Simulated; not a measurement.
**Molecular dynamics, with input and output: GaSiH₆OF (part 1 of 3)**

GaSiH₆OF, computed with RKS B3LYP/def2-SVP.

It belongs to a series of runs on one base structure; here: dynamics from the highest image of the converged band. Figures and captions count atoms from 1; the log counts them from 0 in places.

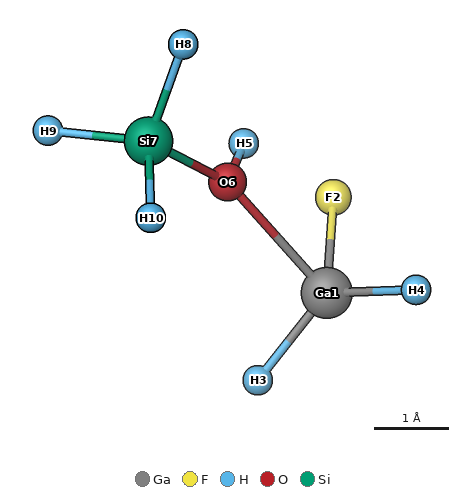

*The input geometry (ball-and-stick view, seen at a tilt; atoms are numbered from 1 in the order of the input). Sticks mark near contacts.*

The input:
```yaml
crystal:
  periodic: [false, false, false]
  atoms:
    - { symbol: Ga, position_ang: [-0.057536, -1.969276, 0.080857] }
    - { symbol: F, position_ang: [1.738877, -1.846099, -0.189109] }
    - { symbol: H, position_ang: [-0.838754, -2.325384, -1.228498] }
    - { symbol: H, position_ang: [-0.428492, -2.207523, 1.583014] }
    - { symbol: H, position_ang: [1.216483, -0.04889, -0.18942] }
    - { symbol: O, position_ang: [0.26422, 0.154063, -0.053514] }
    - { symbol: Si, position_ang: [-0.339758, 1.741178, -0.012241] }
    - { symbol: H, position_ang: [0.367228, 2.51479, 1.043162] }
    - { symbol: H, position_ang: [-0.14065, 2.391205, -1.335074] }
    - { symbol: H, position_ang: [-1.781716, 1.596137, 0.300826] }
basis:
  gaussian: { orbitals: def2-SVP }
hamiltonian:
  xc: b3lyp
md:
  timestep: 0.5
  n_steps: 200
  ensemble: nve
  temperature: 100.0
  initial_velocities: maxwell_boltzmann
  seed: 12196
```

Run on 2 threads of Arm Neoverse N1, 16 GiB of memory available, shared host.

Launched with:
```bash
dft run input.yaml --threads 2 --pin off --max-ram 3072MiB --backend cpu --events-out ev --progress --plain --runs-dir out
```

Log:
```
Engine: dft, aarch64-unknown-linux-gnu
Functional definition: B3LYP
  parameter a0 = 0.2
  parameter ax = 0.72
  parameter ac = 0.81
  exchange = (1 - a0 - ax)*slater_x + ax*b88_x + a0*exact_x
  correlation = (1 - ac)*vwn_rpa_c + ac*lyp_c
1118 factors; integrals over basis functions are off by at most 5.2e-4 eV
mean field evaluation 1: about -65103.0448 eV, gradient 5.9e1 eV
mean field evaluation 2: about -65091.6695 eV, gradient 1.0e2 eV
mean field evaluation 4: about -65108.4472 eV, gradient 4.2e0 eV
mean field evaluation 8: about -65108.4723 eV, gradient 3.2e-2 eV
mean field -65108.47226475 eV, -2392.6922236218 hartree, gradient 3.7e-5 eV, S^2 0.000000; 0 other end points of the search recorded, 0 dependent functions left out
the calculation of the forces begins
reference -65108.47255293 eV, -2392.6922342126 hartree; 34, 34 occupied and 74, 74 virtual orbitals, 1118 factors
md step     0: t =     0.00 fs  T =   100.0 K  F+E_penalty+E_count = -65108.47226475 eV  E_kin = 0.103408 eV  conserved = -65108.36885675 eV  (24 SCF iters)
these checks for a lower state are left out or cut short: starts, cluster_reference, orbital_swaps, neighbouring_geometries, increment
1118 factors; integrals over basis functions are off by at most 5.2e-4 eV
mean field evaluation 16: about -65108.4703 eV, gradient 5.0e-1 eV
mean field -65108.47081103 eV, -2392.6921701989 hartree, gradient 5.0e-6 eV, S^2 0.000000; 0 other end points of the search recorded, 0 dependent functions left out
the calculation of the forces begins
reference -65108.47109915 eV, -2392.6921807869 hartree; 34, 34 occupied and 74, 74 virtual orbitals, 1118 factors
md step     1: t =     0.50 fs  T =    98.6 K  F+E_penalty+E_count = -65108.47081103 eV  E_kin = 0.101968 eV  conserved = -65108.36884305 eV  (24 SCF iters)
[... from here on the SCF iterations and repeated set-up lines of each step are left out, up to the last step ...]
md step     2: t =     1.00 fs  T =    94.5 K  F+E_penalty+E_count = -65108.46649809 eV  E_kin = 0.097695 eV  conserved = -65108.36880345 eV  (24 SCF iters)
md step     3: t =     1.50 fs  T =    88.2 K  F+E_penalty+E_count = -65108.45995001 eV  E_kin = 0.091204 eV  conserved = -65108.36874580 eV  (24 SCF iters)
md step     4: t =     2.00 fs  T =    80.6 K  F+E_penalty+E_count = -65108.45207443 eV  E_kin = 0.083393 eV  conserved = -65108.36868182 eV  (24 SCF iters)
md step     5: t =     2.50 fs  T =    72.8 K  F+E_penalty+E_count = -65108.44388096 eV  E_kin = 0.075257 eV  conserved = -65108.36862363 eV  (24 SCF iters)
md step     6: t =     3.00 fs  T =    65.5 K  F+E_penalty+E_count = -65108.43628992 eV  E_kin = 0.067708 eV  conserved = -65108.36858173 eV  (23 SCF iters)
md step     7: t =     3.50 fs  T =    59.4 K  F+E_penalty+E_count = -65108.42997306 eV  E_kin = 0.061412 eV  conserved = -65108.36856091 eV  (23 SCF iters)
md step     8: t =     4.00 fs  T =    54.8 K  F+E_penalty+E_count = -65108.42526597 eV  E_kin = 0.056704 eV  conserved = -65108.36856232 eV  (24 SCF iters)
md step     9: t =     4.50 fs  T =    51.8 K  F+E_penalty+E_count = -65108.42215371 eV  E_kin = 0.053571 eV  conserved = -65108.36858248 eV  (24 SCF iters)
md step    10: t =     5.00 fs  T =    50.0 K  F+E_penalty+E_count = -65108.42032489 eV  E_kin = 0.051710 eV  conserved = -65108.36861498 eV  (23 SCF iters)
md step    11: t =     5.50 fs  T =    48.9 K  F+E_penalty+E_count = -65108.41926880 eV  E_kin = 0.050617 eV  conserved = -65108.36865206 eV  (23 SCF iters)
md step    12: t =     6.00 fs  T =    48.1 K  F+E_penalty+E_count = -65108.41839139 eV  E_kin = 0.049703 eV  conserved = -65108.36868793 eV  (24 SCF iters)
md step    13: t =     6.50 fs  T =    46.8 K  F+E_penalty+E_count = -65108.41712155 eV  E_kin = 0.048405 eV  conserved = -65108.36871616 eV  (24 SCF iters)
md step    14: t =     7.00 fs  T =    44.7 K  F+E_penalty+E_count = -65108.41500577 eV  E_kin = 0.046273 eV  conserved = -65108.36873259 eV  (25 SCF iters)
md step    15: t =     7.50 fs  T =    41.6 K  F+E_penalty+E_count = -65108.41177653 eV  E_kin = 0.043042 eV  conserved = -65108.36873454 eV  (23 SCF iters)
md step    16: t =     8.00 fs  T =    37.4 K  F+E_penalty+E_count = -65108.40739719 eV  E_kin = 0.038676 eV  conserved = -65108.36872075 eV  (23 SCF iters)
md step    17: t =     8.50 fs  T =    32.3 K  F+E_penalty+E_count = -65108.40208176 eV  E_kin = 0.033390 eV  conserved = -65108.36869190 eV  (25 SCF iters)
md step    18: t =     9.00 fs  T =    26.7 K  F+E_penalty+E_count = -65108.39628547 eV  E_kin = 0.027634 eV  conserved = -65108.36865181 eV  (24 SCF iters)
md step    19: t =     9.50 fs  T =    21.3 K  F+E_penalty+E_count = -65108.39065473 eV  E_kin = 0.022051 eV  conserved = -65108.36860419 eV  (23 SCF iters)
md step    20: t =    10.00 fs  T =    16.8 K  F+E_penalty+E_count = -65108.38594432 eV  E_kin = 0.017387 eV  conserved = -65108.36855758 eV  (25 SCF iters)
md step    21: t =    10.50 fs  T =    13.9 K  F+E_penalty+E_count = -65108.38288910 eV  E_kin = 0.014368 eV  conserved = -65108.36852141 eV  (23 SCF iters)
md step    22: t =    11.00 fs  T =    13.1 K  F+E_penalty+E_count = -65108.38205925 eV  E_kin = 0.013555 eV  conserved = -65108.36850394 eV  (19 SCF iters)
md step    23: t =    11.50 fs  T =    14.7 K  F+E_penalty+E_count = -65108.38372956 eV  E_kin = 0.015219 eV  conserved = -65108.36851032 eV  (20 SCF iters)
md step    24: t =    12.00 fs  T =    18.6 K  F+E_penalty+E_count = -65108.38779911 eV  E_kin = 0.019259 eV  conserved = -65108.36854031 eV  (20 SCF iters)
md step    25: t =    12.50 fs  T =    24.4 K  F+E_penalty+E_count = -65108.39379234 eV  E_kin = 0.025203 eV  conserved = -65108.36858888 eV  (23 SCF iters)
md step    26: t =    13.00 fs  T =    31.2 K  F+E_penalty+E_count = -65108.40094269 eV  E_kin = 0.032296 eV  conserved = -65108.36864648 eV  (23 SCF iters)
md step    27: t =    13.50 fs  T =    38.3 K  F+E_penalty+E_count = -65108.40834043 eV  E_kin = 0.039639 eV  conserved = -65108.36870185 eV  (22 SCF iters)
md step    28: t =    14.00 fs  T =    44.8 K  F+E_penalty+E_count = -65108.41510586 eV  E_kin = 0.046360 eV  conserved = -65108.36874630 eV  (23 SCF iters)
md step    29: t =    14.50 fs  T =    50.1 K  F+E_penalty+E_count = -65108.42053929 eV  E_kin = 0.051767 eV  conserved = -65108.36877254 eV  (24 SCF iters)
md step    30: t =    15.00 fs  T =    53.6 K  F+E_penalty+E_count = -65108.42422818 eV  E_kin = 0.055450 eV  conserved = -65108.36877794 eV  (23 SCF iters)
md step    31: t =    15.50 fs  T =    55.4 K  F+E_penalty+E_count = -65108.42608905 eV  E_kin = 0.057325 eV  conserved = -65108.36876377 eV  (24 SCF iters)
md step    32: t =    16.00 fs  T =    55.7 K  F+E_penalty+E_count = -65108.42634875 eV  E_kin = 0.057615 eV  conserved = -65108.36873424 eV  (23 SCF iters)
md step    33: t =    16.50 fs  T =    54.9 K  F+E_penalty+E_count = -65108.42547610 eV  E_kin = 0.056780 eV  conserved = -65108.36869572 eV  (23 SCF iters)
md step    34: t =    17.00 fs  T =    53.6 K  F+E_penalty+E_count = -65108.42407986 eV  E_kin = 0.055424 eV  conserved = -65108.36865588 eV  (24 SCF iters)
md step    35: t =    17.50 fs  T =    52.4 K  F+E_penalty+E_count = -65108.42279108 eV  E_kin = 0.054169 eV  conserved = -65108.36862216 eV  (23 SCF iters)
md step    36: t =    18.00 fs  T =    51.8 K  F+E_penalty+E_count = -65108.42214928 eV  E_kin = 0.053550 eV  conserved = -65108.36859935 eV  (22 SCF iters)
md step    37: t =    18.50 fs  T =    52.1 K  F+E_penalty+E_count = -65108.42251445 eV  E_kin = 0.053923 eV  conserved = -65108.36859151 eV  (24 SCF iters)
md step    38: t =    19.00 fs  T =    53.6 K  F+E_penalty+E_count = -65108.42400885 eV  E_kin = 0.055409 eV  conserved = -65108.36859995 eV  (24 SCF iters)
md step    39: t =    19.50 fs  T =    56.0 K  F+E_penalty+E_count = -65108.42649990 eV  E_kin = 0.057877 eV  conserved = -65108.36862299 eV  (23 SCF iters)
md step    40: t =    20.00 fs  T =    59.0 K  F+E_penalty+E_count = -65108.42962262 eV  E_kin = 0.060966 eV  conserved = -65108.36865644 eV  (24 SCF iters)
md step    41: t =    20.50 fs  T =    62.0 K  F+E_penalty+E_count = -65108.43283991 eV  E_kin = 0.064144 eV  conserved = -65108.36869581 eV  (24 SCF iters)
md step    42: t =    21.00 fs  T =    64.6 K  F+E_penalty+E_count = -65108.43552869 eV  E_kin = 0.066796 eV  conserved = -65108.36873283 eV  (26 SCF iters)
md step    43: t =    21.50 fs  T =    66.1 K  F+E_penalty+E_count = -65108.43709773 eV  E_kin = 0.068337 eV  conserved = -65108.36876066 eV  (24 SCF iters)
md step    44: t =    22.00 fs  T =    66.1 K  F+E_penalty+E_count = -65108.43710660 eV  E_kin = 0.068334 eV  conserved = -65108.36877232 eV  (23 SCF iters)
md step    45: t =    22.50 fs  T =    64.4 K  F+E_penalty+E_count = -65108.43537288 eV  E_kin = 0.066609 eV  conserved = -65108.36876359 eV  (24 SCF iters)
md step    46: t =    23.00 fs  T =    61.2 K  F+E_penalty+E_count = -65108.43203493 eV  E_kin = 0.063300 eV  conserved = -65108.36873482 eV  (24 SCF iters)
md step    47: t =    23.50 fs  T =    56.9 K  F+E_penalty+E_count = -65108.42754868 eV  E_kin = 0.058858 eV  conserved = -65108.36869094 eV  (23 SCF iters)
md step    48: t =    24.00 fs  T =    52.2 K  F+E_penalty+E_count = -65108.42261274 eV  E_kin = 0.053973 eV  conserved = -65108.36863973 eV  (24 SCF iters)
md step    49: t =    24.50 fs  T =    47.8 K  F+E_penalty+E_count = -65108.41803790 eV  E_kin = 0.049446 eV  conserved = -65108.36859165 eV  (24 SCF iters)
md step    50: t =    25.00 fs  T =    44.5 K  F+E_penalty+E_count = -65108.41458471 eV  E_kin = 0.046028 eV  conserved = -65108.36855638 eV  (24 SCF iters)
md step    51: t =    25.50 fs  T =    42.8 K  F+E_penalty+E_count = -65108.41281082 eV  E_kin = 0.044270 eV  conserved = -65108.36854082 eV  (24 SCF iters)
md step    52: t =    26.00 fs  T =    43.0 K  F+E_penalty+E_count = -65108.41296147 eV  E_kin = 0.044414 eV  conserved = -65108.36854758 eV  (23 SCF iters)
md step    53: t =    26.50 fs  T =    44.8 K  F+E_penalty+E_count = -65108.41492798 eV  E_kin = 0.046354 eV  conserved = -65108.36857421 eV  (25 SCF iters)
md step    54: t =    27.00 fs  T =    48.0 K  F+E_penalty+E_count = -65108.41828339 eV  E_kin = 0.049668 eV  conserved = -65108.36861498 eV  (24 SCF iters)
md step    55: t =    27.50 fs  T =    51.9 K  F+E_penalty+E_count = -65108.42237977 eV  E_kin = 0.053719 eV  conserved = -65108.36866102 eV  (24 SCF iters)
md step    56: t =    28.00 fs  T =    55.9 K  F+E_penalty+E_count = -65108.42648463 eV  E_kin = 0.057782 eV  conserved = -65108.36870312 eV  (25 SCF iters)
md step    57: t =    28.50 fs  T =    59.2 K  F+E_penalty+E_count = -65108.42992121 eV  E_kin = 0.061186 eV  conserved = -65108.36873534 eV  (24 SCF iters)
md step    58: t =    29.00 fs  T =    61.3 K  F+E_penalty+E_count = -65108.43217595 eV  E_kin = 0.063423 eV  conserved = -65108.36875299 eV  (23 SCF iters)
md step    59: t =    29.50 fs  T =    62.1 K  F+E_penalty+E_count = -65108.43296651 eV  E_kin = 0.064212 eV  conserved = -65108.36875496 eV  (24 SCF iters)
md step    60: t =    30.00 fs  T =    61.4 K  F+E_penalty+E_count = -65108.43226113 eV  E_kin = 0.063519 eV  conserved = -65108.36874221 eV  (23 SCF iters)
md step    61: t =    30.50 fs  T =    59.5 K  F+E_penalty+E_count = -65108.43026368 eV  E_kin = 0.061547 eV  conserved = -65108.36871713 eV  (23 SCF iters)
md step    62: t =    31.00 fs  T =    56.8 K  F+E_penalty+E_count = -65108.42737472 eV  E_kin = 0.058692 eV  conserved = -65108.36868321 eV  (24 SCF iters)
md step    63: t =    31.50 fs  T =    53.7 K  F+E_penalty+E_count = -65108.42413392 eV  E_kin = 0.055488 eV  conserved = -65108.36864542 eV  (24 SCF iters)
md step    64: t =    32.00 fs  T =    50.8 K  F+E_penalty+E_count = -65108.42114175 eV  E_kin = 0.052531 eV  conserved = -65108.36861048 eV  (26 SCF iters)
md step    65: t =    32.50 fs  T =    48.7 K  F+E_penalty+E_count = -65108.41895867 eV  E_kin = 0.050374 eV  conserved = -65108.36858426 eV  (24 SCF iters)
md step    66: t =    33.00 fs  T =    47.8 K  F+E_penalty+E_count = -65108.41799880 eV  E_kin = 0.049425 eV  conserved = -65108.36857351 eV  (23 SCF iters)
md step    67: t =    33.50 fs  T =    48.2 K  F+E_penalty+E_count = -65108.41843058 eV  E_kin = 0.049849 eV  conserved = -65108.36858205 eV  (22 SCF iters)
md step    68: t =    34.00 fs  T =    49.8 K  F+E_penalty+E_count = -65108.42011932 eV  E_kin = 0.051510 eV  conserved = -65108.36860957 eV  (23 SCF iters)
md step    69: t =    34.50 fs  T =    52.2 K  F+E_penalty+E_count = -65108.42263115 eV  E_kin = 0.053980 eV  conserved = -65108.36865126 eV  (24 SCF iters)
md step    70: t =    35.00 fs  T =    54.7 K  F+E_penalty+E_count = -65108.42530583 eV  E_kin = 0.056606 eV  conserved = -65108.36869936 eV  (24 SCF iters)
md step    71: t =    35.50 fs  T =    56.7 K  F+E_penalty+E_count = -65108.42738368 eV  E_kin = 0.058640 eV  conserved = -65108.36874372 eV  (24 SCF iters)
md step    72: t =    36.00 fs  T =    57.4 K  F+E_penalty+E_count = -65108.42816359 eV  E_kin = 0.059389 eV  conserved = -65108.36877459 eV  (24 SCF iters)
md step    73: t =    36.50 fs  T =    56.4 K  F+E_penalty+E_count = -65108.42715573 eV  E_kin = 0.058371 eV  conserved = -65108.36878485 eV  (25 SCF iters)
md step    74: t =    37.00 fs  T =    53.6 K  F+E_penalty+E_count = -65108.42419522 eV  E_kin = 0.055424 eV  conserved = -65108.36877143 eV  (24 SCF iters)
md step    75: t =    37.50 fs  T =    49.1 K  F+E_penalty+E_count = -65108.41949132 eV  E_kin = 0.050755 eV  conserved = -65108.36873621 eV  (24 SCF iters)
md step    76: t =    38.00 fs  T =    43.4 K  F+E_penalty+E_count = -65108.41359872 eV  E_kin = 0.044912 eV  conserved = -65108.36868627 eV  (24 SCF iters)
md step    77: t =    38.50 fs  T =    37.4 K  F+E_penalty+E_count = -65108.40731239 eV  E_kin = 0.038682 eV  conserved = -65108.36863017 eV  (24 SCF iters)
md step    78: t =    39.00 fs  T =    31.9 K  F+E_penalty+E_count = -65108.40151767 eV  E_kin = 0.032938 eV  conserved = -65108.36857922 eV  (23 SCF iters)
md step    79: t =    39.50 fs  T =    27.5 K  F+E_penalty+E_count = -65108.39701999 eV  E_kin = 0.028478 eV  conserved = -65108.36854231 eV  (23 SCF iters)
md step    80: t =    40.00 fs  T =    25.0 K  F+E_penalty+E_count = -65108.39440432 eV  E_kin = 0.025879 eV  conserved = -65108.36852487 eV  (20 SCF iters)
md step    81: t =    40.50 fs  T =    24.6 K  F+E_penalty+E_count = -65108.39394912 eV  E_kin = 0.025421 eV  conserved = -65108.36852800 eV  (24 SCF iters)
md step    82: t =    41.00 fs  T =    26.2 K  F+E_penalty+E_count = -65108.39560670 eV  E_kin = 0.027057 eV  conserved = -65108.36854924 eV  (23 SCF iters)
md step    83: t =    41.50 fs  T =    29.5 K  F+E_penalty+E_count = -65108.39904132 eV  E_kin = 0.030458 eV  conserved = -65108.36858371 eV  (23 SCF iters)
md step    84: t =    42.00 fs  T =    33.9 K  F+E_penalty+E_count = -65108.40370609 eV  E_kin = 0.035081 eV  conserved = -65108.36862551 eV  (23 SCF iters)
md step    85: t =    42.50 fs  T =    38.9 K  F+E_penalty+E_count = -65108.40893733 eV  E_kin = 0.040269 eV  conserved = -65108.36866867 eV  (24 SCF iters)
md step    86: t =    43.00 fs  T =    43.8 K  F+E_penalty+E_count = -65108.41404998 eV  E_kin = 0.045343 eV  conserved = -65108.36870666 eV  (24 SCF iters)
md step    87: t =    43.50 fs  T =    48.1 K  F+E_penalty+E_count = -65108.41843111 eV  E_kin = 0.049695 eV  conserved = -65108.36873619 eV  (26 SCF iters)
md step    88: t =    44.00 fs  T =    51.1 K  F+E_penalty+E_count = -65108.42161403 eV  E_kin = 0.052862 eV  conserved = -65108.36875241 eV  (23 SCF iters)
```

Time and hardware: the B3LYP/def2-SVP dynamics run behind this (10 atoms in its input) took 16 min of wall time on 2 threads of Arm Neoverse N1. The machine was shared, so the time is rough. The program was a development build.
